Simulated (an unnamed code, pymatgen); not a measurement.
# Powder pattern of MoS

Space group P-1 (no. 2), a = 3.5688 Å, b = 3.5702 Å, c = 10.5118 Å, α = 80.28°, β = 85.75°, γ = 75.26°.

| site | atom | x | y | z |
| --- | --- | --- | --- | --- |
| 2i | Mo | 0.6920 | 0.6694 | 0.5602 |
| 2i | S | 0.6915 | 0.7552 | 0.3301 |

A made-up structure: cell and coordinates come from a PBE relaxation of a made-up starting structure.

Q: Which lines appear with Co Kα1 X-rays, λ = 1.78896 Å between 0° and 50°, and how strong are they (the 25 strongest lines; no thermal factor)?

```csv
2θ (°),d (Å),I,hkl
9.911,10.3554,100.0,001
19.896,5.1777,4.9,002
30.037,3.4518,0.0,003
30.057,3.4496,1.5,100
30.407,3.4108,1.4,010
30.501,3.4005,1.1,011
31.402,3.3053,0.6,101
32.040,3.2412,1.1,1 0 -1
33.547,3.0995,1.0,0 1 -1
35.738,2.9151,0.1,102
36.872,2.8285,1.2,1 0 -2
37.156,2.8076,3.2,111
37.354,2.7932,3.3,110
39.233,2.6643,1.4,0 1 -2
39.608,2.6401,1.1,013
39.714,2.6334,1.6,112
40.274,2.5982,0.9,1 1 -1
42.268,2.4809,1.8,103
43.743,2.4011,1.9,1 0 -3
44.630,2.3557,0.9,113
45.479,2.3141,0.0,1 1 -2
46.696,2.2570,2.0,0 1 -3
47.152,2.2364,2.4,014
48.620,2.1728,2.8,1 -1 0
48.906,2.1608,2.5,-1 1 1
```

The strongest lines are 001 at 9.91°, 002 at 19.90° and 110 at 37.35°. These are simulated lines (pymatgen; kinematic powder X-ray diffraction, neutral independent atoms without anomalous dispersion, Lorentz-polarisation factor of an unpolarised beam without monochromator).

Intensity goes as |F|² × multiplicity × Lorentz-polarisation factor, with F = Σ f exp(−B s²) × Σ exp 2πi(hx + ky + lz) over the elements, s = sin θ/λ (f in electrons):

| hkl | s (Å⁻¹) | Mo: f·T × phase sum | S: f·T × phase sum | abs F | m | LP | I |
| --- | --- | --- | --- | --- | --- | --- | --- |
| 001 | 0.048 | 41.06 × (-1.86) | 15.52 × (-0.96) | 91.3 | 2 | 265.1 | 100.0 |
| 003 | 0.145 | 36.21 × (-0.84) | 12.75 × (2.00) | 5.1 | 2 | 27.0 | 0.0 |
| 0 1 -2 | 0.188 | 33.88 × (-1.91) | 11.45 × (1.65) | 45.6 | 2 | 15.1 | 1.4 |

For 001, |F| is 81 % of what all atoms in phase would give; for 003 it is 5 %.

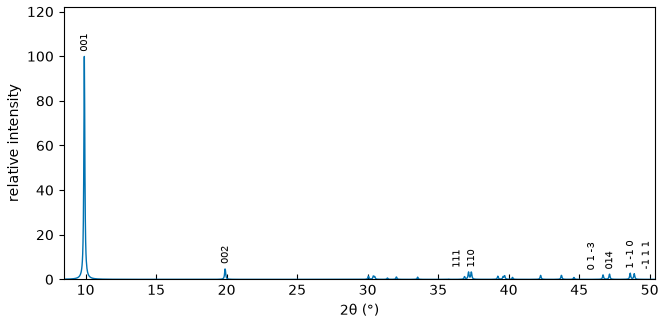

The lines, drawn with a common width; the strongest carry their indices.

Measured cost of the runs behind these results (MoS), all on 4 threads of Arm Neoverse V1, shared host:

| program | run | level | atoms | k-mesh | cutoff | wall time |
| --- | --- | --- | --- | --- | --- | --- |
| pymatgen | X-ray powder pattern | – | – | – | – | 1.4 s |
| unnamed code | cell relaxation | PBE | 4 | 7×7×3 | 420 eV | 1.9 min |

[Logs are printed without paths, hosts, clocks, repeated set-up lines and the standing remarks that a program may print on its own settings, such as how far it seeks lower states.]

[A formula made up here can match a known compound.]
